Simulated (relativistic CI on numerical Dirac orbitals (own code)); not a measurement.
Run report: Re⁴⁺, relativistic CI calculation

Re⁴⁺. Computed at this level: Dirac-Coulomb-Breit CI, KLI orbitals optimised for each configuration, model QED (radiative potential, 1s self-energy scaled to tabulated hydrogen-like ionisation energies), valence Slater integrals scaled by 0.8, one configuration in a parametric crystal field (relativistic CI on numerical Dirac orbitals, in-house).

## Input
```
atom Re  Z=75  charge=4  electrons=71
nucleus A=187  rms_radius_fm=5.3698
hamiltonian dirac-coulomb  breit=on  qed=on  c_scale=1
orbitals kli  potential=per-configuration
slater_scale 0.8
correlation none
mixing on
configurations
  [Xe] 4f14 5d3
end
crystal_field D4h 10Dq=25900 Ds=140 Dt=-400
```

The program writes its results to a structured record and prints no log; tables and figures of this report are taken from that record.

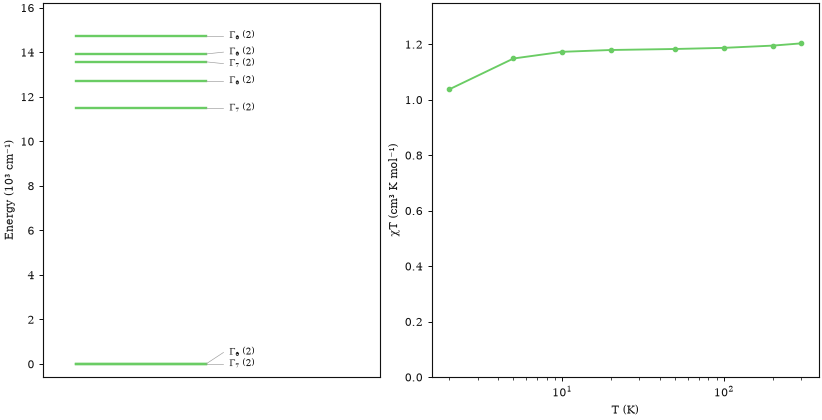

Fig. 1: Re⁴⁺ (5d³) in a field of D4h symmetry with 10Dq = 25,900, Ds = 140, Dt = −400 cm⁻¹. Labels give the double-group representation and, in brackets, the degeneracy; the lowest 7 of 60 levels are drawn. One open-shell configuration in a parametric field without covalency; powder susceptibility by Van Vleck's formula. The ground level is Γ₇, a Kramers doublet, with total spin S = 1.46 (from expectation values); its principal g values, for an effective spin of 1/2, are 1.41, 3.24 and 3.24. The next level lies at 3.5 cm⁻¹ (Γ₆). The field lowers the ground state by 26,400 cm⁻¹ against the free ion. χT is 1.04 cm³ K mol⁻¹ at 2 K, 1.18 at 50 K and 1.20 at 300 K, an effective moment of 3.10 μB at room temperature.

## Summary

| quantity | value |
| --- | --- |
| outcome | converged |
| levels computed | 60 |
| hardware | 1 CPU thread, shared host |
